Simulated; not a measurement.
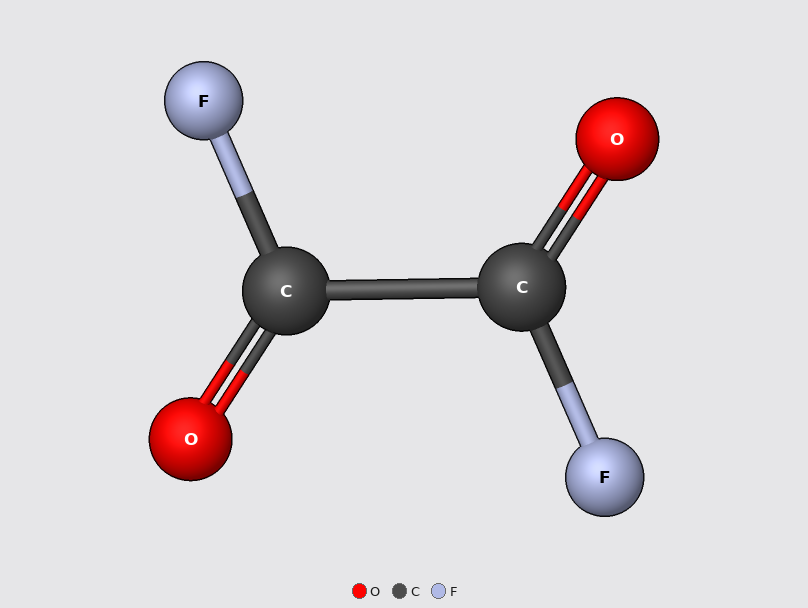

Harmonic vibrations computed with RKS PBE0-D4/def2-TZVP at a stationary point of the same level.

### Minimum or transition state?

A minimum: no imaginary frequency, and the lowest mode lies at 42 cm⁻¹.

### How many vibrational modes are there, and where do they lie?

12 modes: 42, 250, 421, 455, 532, 689, 828, 831, 1156, 1307, 1945, 1950 cm⁻¹.

Timing: the PBE0-D4/def2-TZVP vibrational analysis behind this (6 atoms in its input) took 36 s on one NVIDIA H100 GPU, with 2 threads of AMD EPYC 7R13. The host and GPU were shared, so the time is rough. The program was a development build.
